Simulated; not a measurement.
# Anchor groups on (GeH2)2 between Au (111), adatom

How much does the anchor group change the conductance?

How it was computed: unnamed code, plane waves with PAW datasets, PBE, no spin-orbit coupling. The bridge and the tips are relaxed, the rest of the electrodes held; T(E) comes from matching to semi-infinite leads, and G is the program's own average at 300 K. Faces are 3×3 cells of 47 to 74 metal atoms in all. The error column is the largest term of the program's estimate.

What came out:

| ends | G (G₀) | error term of G (%) |
| --- | --- | --- |
| isocyanide ends | 0.0016 | 50 |
| nitrile ends | 0.003 | 59 |
| amine ends | 0.044 | 63 |
| methyl sulfide ends | 0.054 | 47 |
| thiolate ends | 0.16 | 125 |
| bound directly to the metal | 0.59 | 27 |

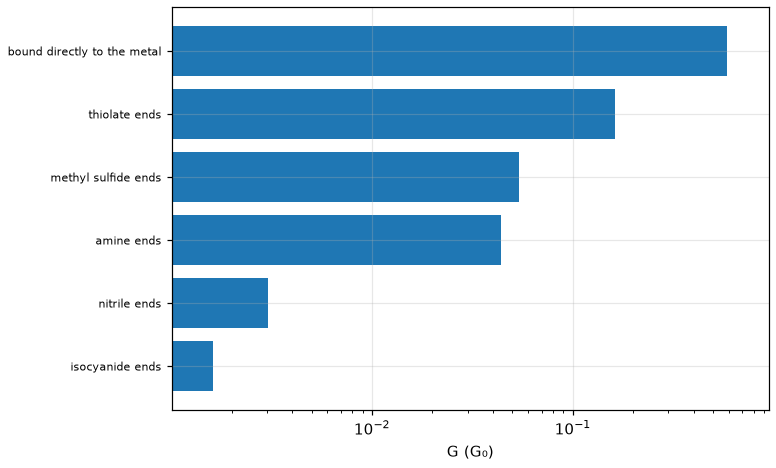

Conductance, on a logarithmic axis.

**Answer.** The conductance runs from 0.0016 G₀ (isocyanide ends) to 0.59 G₀ (bound directly to the metal), 2.6 decades.

What the numbers leave out: One built geometry a row, whose anchor torsions and contact lengths can move G severalfold; rows with an error term over 50 % are rough, and junctions over 400 %, saturated chains with a gauche kink, phenylene ethynylenes twisted by over 30°, acetylide ends, chain electrodes and runs without the program's own G are left out. Semilocal functionals put frontier levels too near the Fermi level, so values are too high as a rule, most of all where a resonance reaches the Fermi level. No row is spin-polarised. Runs on some systems are kept out of this data set and are not in the table, so it may lack members of the series.

Measured cost of this study's runs, whether or not they are used above (SCF, transmission and DOS, PBE, k-mesh 4×4×1, cutoff 420 eV), all on 1 × NVIDIA GB200 (shared by up to 2 runs) with 16 threads of Arm Neoverse V2, shared host:

| formula | atoms | wall time |
| --- | --- | --- |
| GeH2Au37CN | 84 | 7.8 min |
| Ge2H4Au47C2N2 | 57 | 3.2 min |
| GeH4Au37N | 86 | 3.1 min |
| GeH5Au37CS | 90 | 3.6 min |
| GeH2Au37S | 82 | 7.9 min |
| GeH2Au37 | 80 | 3.4 min |
